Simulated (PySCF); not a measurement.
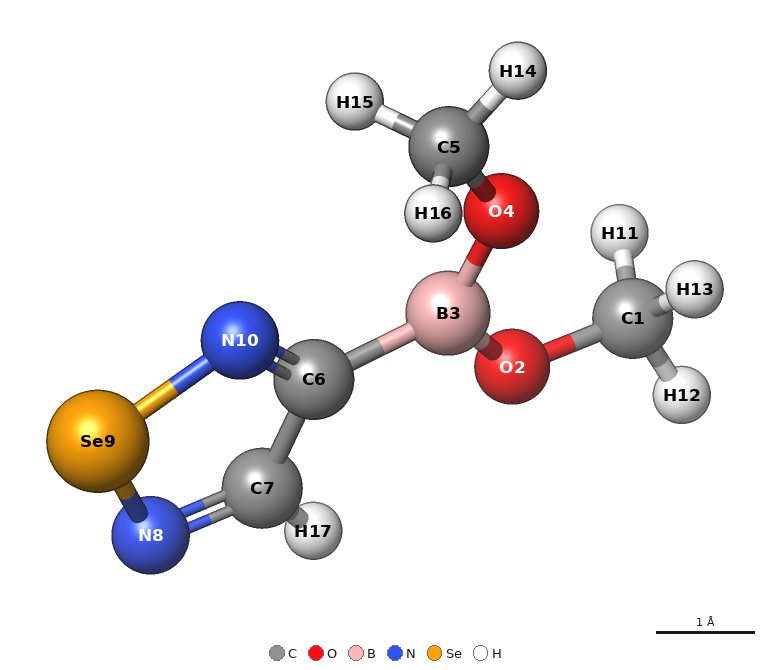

The atoms are numbered. The computed structure is the end point of a PBE0-D3(BJ)/def2-SVP optimisation. No frequency run is at hand to confirm it as a minimum.

List the bonds and their lengths. Leave out bonds to hydrogen.

| bond | length (Å) | order |
| --- | --- | --- |
| C1–O2 | 1.406 | single |
| O2–B3 | 1.357 | single |
| B3–O4 | 1.351 | single |
| B3–C6 | 1.580 | single |
| O4–C5 | 1.406 | single |
| C6–C7 | 1.451 | aromatic |
| C6–N10 | 1.315 | aromatic |
| C7–N8 | 1.302 | aromatic |
| N8–Se9 | 1.798 | aromatic |
| Se9–N10 | 1.796 | aromatic |

The PBE0-D3(BJ)/def2-SVP geometry optimisation behind this (17 atoms in its input) took 5.4 min (wall time) on one thread (processor not recorded).
